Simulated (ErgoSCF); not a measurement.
# C2H2S (ethenethione), step by step

Aim: the polarisability (KT2/pc-0), then the response to a field (KT2/pc-1), then the polarisability (KT2/pc-2) of C2H2S (ethenethione). 

The calculation is run with ErgoSCF 3.8.

### Step 1. The structure to begin with

The species is C2H2S (5 atoms), meant as a singlet with charge 0. SMILES: `C=C=S`. Geometry: relaxed at GFN2-xTB.

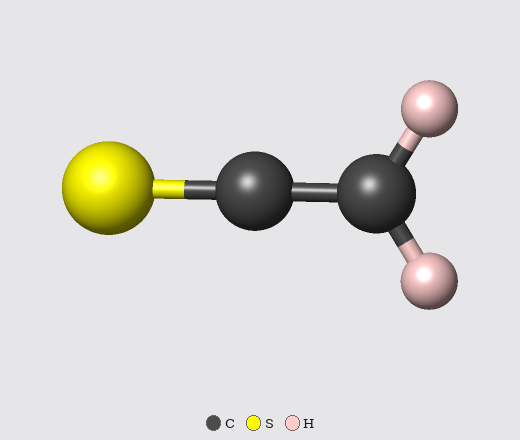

Viewed from a chosen angle; carbon dark grey, sulfur yellow, hydrogen pink.

### Step 2. The polarisability at KT2/pc-0 (run 1)

mol.xyz

```xyz
5

C      0.541180    -0.245730     0.102180
C     -0.618700     0.281840    -0.117850
S     -2.015260     0.915970    -0.382130
H      1.398870     0.005340    -0.497160
H      0.693920    -0.957420     0.894970
```

job.ego

```
# C2H2S
set_nthreads("env")
tmpdir = "."
basis = "pc-0"
lr.max_iterations = 30
scf.use_diagonalization = 1
scf.convergence_threshold = 1e-06
scf.output_mulliken_pop = 1
lr.convergence_threshold = 0.0001
scf.max_number_of_iterations = 70
molecule "mol.xyz"
get_polarisability "KT2" all 0.0428
```

The basis set pc-0 is read from a file made from the Basis Set Exchange's data (not shown).

Launch:

```sh
$ ergo job.ego
```

Standard output:

```text
[...]
INDF Weighted mixed functional:
[...]
INSC Energy   1 =       -349.51999000256
[...]
INDE E_LUMO =         -0.11108146939
[...]
INSC Energy  38 =       -479.66188333011  ( diff     -0.000000000002501 )
[...]
RESC CONVERGED after  38 iterations.
RESC FINAL ENERGY:       -479.66188333011
[...]
INSC SCF: dipole_moment_x [atomic units] =       0.41670998
INSC SCF: dipole_moment_y [atomic units] =      -0.18978126
INSC SCF: dipole_moment_z [atomic units] =       0.07954115
[...]
```

Standard output:

```text
Step  1: ssize:   2 |r|=      5.70424 shift=  0.042800
Step  2: ssize:   4 |r|=      1.63005 shift=  0.042800
Step  3: ssize:   6 |r|=     0.802781 shift=  0.042800
Step  4: ssize:   8 |r|=     0.193102 shift=  0.042800
Step  5: ssize:  10 |r|=    0.0184043 shift=  0.042800
Step  6: ssize:  12 |r|=   0.00284315 shift=  0.042800
Step  7: ssize:  14 |r|=  0.000330907 shift=  0.042800
Response << X | X >> at freq     0.042800000:     -54.7323717
Response << Y | X >> at freq     0.042800000:     19.14316215
Response << Z | X >> at freq     0.042800000:    -6.507740414
Step  1: ssize:   2 |r|=      4.17769 shift=  0.042800
Step  2: ssize:   4 |r|=      1.15792 shift=  0.042800
Step  3: ssize:   6 |r|=     0.546085 shift=  0.042800
Step  4: ssize:   8 |r|=     0.126672 shift=  0.042800
Step  5: ssize:  10 |r|=    0.0185159 shift=  0.042800
Step  6: ssize:  12 |r|=   0.00291485 shift=  0.042800
Step  7: ssize:  14 |r|=  0.000310063 shift=  0.042800
Response << X | Y >> at freq     0.042800000:     19.14315933
Response << Y | Y >> at freq     0.042800000:    -19.72899007
Response << Z | Y >> at freq     0.042800000:     6.747490103
Step  1: ssize:   2 |r|=      3.85474 shift=  0.042800
Step  2: ssize:   4 |r|=      1.13493 shift=  0.042800
Step  3: ssize:   6 |r|=      0.48902 shift=  0.042800
Step  4: ssize:   8 |r|=      0.12339 shift=  0.042800
Step  5: ssize:  10 |r|=    0.0242598 shift=  0.042800
Step  6: ssize:  12 |r|=   0.00329595 shift=  0.042800
Step  7: ssize:  14 |r|=  0.000286971 shift=  0.042800
Response << X | Z >> at freq     0.042800000:    -6.507758446
Response << Y | Z >> at freq     0.042800000:     6.747484722
Response << Z | Z >> at freq     0.042800000:    -14.14537467
```

Run time: 7.5 s. Hardware: 1 thread of Arm Neoverse V1, shared host; peak memory 0.26 GiB.

### Step 3. The polarisability at KT2/pc-1 (run 2)

mol.xyz is that of step 2.

job.ego, as its differences from that of step 2:

```diff
@@ -3,3 +3,3 @@
 tmpdir = "."
-basis = "pc-0"
+basis = "pc-1"
 lr.max_iterations = 30
```

The basis set pc-1 is read from a file made from the Basis Set Exchange's data (not shown).

Launch:

```sh
$ ergo job.ego
```

Standard output:

```text
[...]
INDF Weighted mixed functional:
[...]
INSC Energy   1 =       -204.73686244125
[...]
INDE E_LUMO =         -0.11320302148
[...]
INSC Energy  38 =       -480.04693158455  ( diff     -0.000000000004434 )
[...]
RESC CONVERGED after  38 iterations.
RESC FINAL ENERGY:       -480.04693158455
[...]
INSC SCF: dipole_moment_x [atomic units] =       0.37793469
INSC SCF: dipole_moment_y [atomic units] =      -0.17205070
INSC SCF: dipole_moment_z [atomic units] =       0.07201819
[...]
```

Standard output:

```text
Step  1: ssize:   2 |r|=      6.25774 shift=  0.042800
Step  2: ssize:   4 |r|=      2.01039 shift=  0.042800
Step  3: ssize:   6 |r|=     0.996809 shift=  0.042800
Step  4: ssize:   8 |r|=     0.224655 shift=  0.042800
Step  5: ssize:  10 |r|=    0.0492983 shift=  0.042800
Step  6: ssize:  12 |r|=   0.00891632 shift=  0.042800
Step  7: ssize:  14 |r|=   0.00141439 shift=  0.042800
Step  8: ssize:  16 |r|=  0.000276319 shift=  0.042800
Response << X | X >> at freq     0.042800000:    -62.11213435
Response << Y | X >> at freq     0.042800000:     19.50963199
Response << Z | X >> at freq     0.042800000:    -7.266184871
Step  1: ssize:   2 |r|=      5.62432 shift=  0.042800
Step  2: ssize:   4 |r|=      1.55813 shift=  0.042800
Step  3: ssize:   6 |r|=     0.733492 shift=  0.042800
Step  4: ssize:   8 |r|=     0.174613 shift=  0.042800
Step  5: ssize:  10 |r|=    0.0391285 shift=  0.042800
Step  6: ssize:  12 |r|=   0.00839626 shift=  0.042800
Step  7: ssize:  14 |r|=   0.00131921 shift=  0.042800
Step  8: ssize:  16 |r|=  0.000253081 shift=  0.042800
Response << X | Y >> at freq     0.042800000:      19.5096497
Response << Y | Y >> at freq     0.042800000:    -27.11912294
Response << Z | Y >> at freq     0.042800000:     5.535725714
Step  1: ssize:   2 |r|=      4.98811 shift=  0.042800
Step  2: ssize:   4 |r|=      1.52062 shift=  0.042800
Step  3: ssize:   6 |r|=      0.61603 shift=  0.042800
Step  4: ssize:   8 |r|=     0.196424 shift=  0.042800
Step  5: ssize:  10 |r|=    0.0432437 shift=  0.042800
Step  6: ssize:  12 |r|=   0.00901677 shift=  0.042800
Step  7: ssize:  14 |r|=   0.00140746 shift=  0.042800
Step  8: ssize:  16 |r|=  0.000287546 shift=  0.042800
Response << X | Z >> at freq     0.042800000:    -7.266208781
Response << Y | Z >> at freq     0.042800000:     5.535736654
Response << Z | Z >> at freq     0.042800000:     -20.7392108
```

Wall time 33 s (1 thread of Arm Neoverse V1, shared host); peak memory 0.26 GiB.

### Step 4. The polarisability at KT2/pc-2 (run 3)

mol.xyz is that of step 3.

job.ego, as its differences from that of step 3:

```diff
@@ -3,3 +3,3 @@
 tmpdir = "."
-basis = "pc-1"
+basis = "pc-2"
 lr.max_iterations = 30
```

The basis set pc-2 is read from a file made from the Basis Set Exchange's data (not shown).

Launch:

```sh
$ ergo job.ego
```

Standard output:

```text
[...]
INDF Weighted mixed functional:
[...]
INSC Energy   1 =       -116.79584564095
[...]
INDE E_LUMO =         -0.11369574875
[...]
INSC Energy  30 =       -480.12376653305  ( diff     -0.000000000001364 )
[...]
RESC CONVERGED after  30 iterations.
RESC FINAL ENERGY:       -480.12376653305
[...]
INSC SCF: dipole_moment_x [atomic units] =       0.38985461
INSC SCF: dipole_moment_y [atomic units] =      -0.17741143
INSC SCF: dipole_moment_z [atomic units] =       0.07418590
[...]
```

The script printed:

```text
Step  1: ssize:   2 |r|=      6.46519 shift=  0.042800
Step  2: ssize:   4 |r|=      2.33068 shift=  0.042800
Step  3: ssize:   6 |r|=      1.16399 shift=  0.042800
Step  4: ssize:   8 |r|=     0.327773 shift=  0.042800
Step  5: ssize:  10 |r|=    0.0817608 shift=  0.042800
Step  6: ssize:  12 |r|=    0.0170652 shift=  0.042800
Step  7: ssize:  14 |r|=   0.00199186 shift=  0.042800
Step  8: ssize:  16 |r|=  0.000467415 shift=  0.042800
Step  9: ssize:  18 |r|=  0.000116018 shift=  0.042800
Response << X | X >> at freq     0.042800000:    -67.61615341
Response << Y | X >> at freq     0.042800000:     19.05078046
Response << Z | X >> at freq     0.042800000:    -7.887671422
Step  1: ssize:   2 |r|=      5.95431 shift=  0.042800
Step  2: ssize:   4 |r|=       1.9074 shift=  0.042800
Step  3: ssize:   6 |r|=      0.85092 shift=  0.042800
Step  4: ssize:   8 |r|=     0.276873 shift=  0.042800
Step  5: ssize:  10 |r|=    0.0742849 shift=  0.042800
Step  6: ssize:  12 |r|=    0.0134302 shift=  0.042800
Step  7: ssize:  14 |r|=   0.00221813 shift=  0.042800
Step  8: ssize:  16 |r|=  0.000438829 shift=  0.042800
Response << X | Y >> at freq     0.042800000:     19.05080295
Response << Y | Y >> at freq     0.042800000:    -34.29439539
Response << Z | Y >> at freq     0.042800000:     3.730344641
Step  1: ssize:   2 |r|=       5.0411 shift=  0.042800
Step  2: ssize:   4 |r|=      1.73039 shift=  0.042800
Step  3: ssize:   6 |r|=     0.707043 shift=  0.042800
Step  4: ssize:   8 |r|=     0.291526 shift=  0.042800
Step  5: ssize:  10 |r|=    0.0745354 shift=  0.042800
Step  6: ssize:  12 |r|=    0.0121365 shift=  0.042800
Step  7: ssize:  14 |r|=   0.00233174 shift=  0.042800
Step  8: ssize:  16 |r|=   0.00040759 shift=  0.042800
Response << X | Z >> at freq     0.042800000:    -7.887704584
Response << Y | Z >> at freq     0.042800000:     3.730288627
Response << Z | Z >> at freq     0.042800000:    -27.20360685
```

Wall time 5.5 min (1 thread of Arm Neoverse V1, shared host); peak memory 0.3 GiB.

### Step 5. Results

| quantity | value |
| --- | --- |
| run 1, KT2/pc-0: total energy | -479.66188 Eh |
| run 1, KT2/pc-0: dipole moment | 1.18 D |
| run 1, KT2/pc-0: mean polarisability at the frequency typed | 29.5 bohr³ |
| run 2, KT2/pc-1: total energy | -480.04693 Eh |
| run 2, KT2/pc-1: dipole moment | 1.07 D |
| run 2, KT2/pc-1: mean polarisability at the frequency typed | 36.7 bohr³ |
| run 3, KT2/pc-2: total energy | -480.12377 Eh |
| run 3, KT2/pc-2: dipole moment | 1.10 D |
| run 3, KT2/pc-2: mean polarisability at the frequency typed | 43.0 bohr³ |

**Reading.** Mulliken charges (run 2, KT2/pc-1) run from -0.14 on C1 to +0.15 on H5; they depend strongly on the basis.
